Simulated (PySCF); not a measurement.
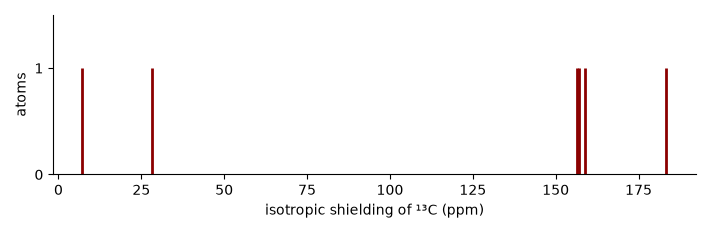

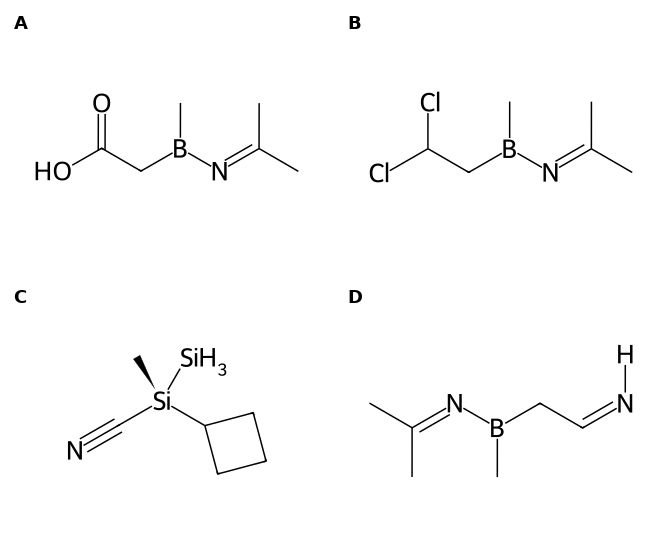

The sticks are computed shieldings of one of the molecules, for one fixed geometry (GFN2-xTB) with near-equal lines merged to their mean. Low shielding means a high chemical shift. Method: GIAO PBE0/pcSseg-1 NMR shielding, non-relativistic, gas phase (PySCF 2.14.0).

Question: Match the spectrum to a structure.

Answer: A, `CB(CC(=O)O)N=C(C)C`. Its 6 C atoms give lines at 7.2, 28.1, 156.4, 157.0, 158.8, 183.4 ppm.

The geometry is semi-empirical. Around B, Si such bond lengths and angles can be off by a tenth of an ångström or more and by several degrees, and values that hang on the shape move with them.

Timing: 4 timed runs behind this (PBE0/pcSseg-1 NMR shielding; inputs of 22 atoms) needed 99 s to 2.3 min of wall time each, on one thread of Arm Neoverse N1. The hosts were shared with other jobs.
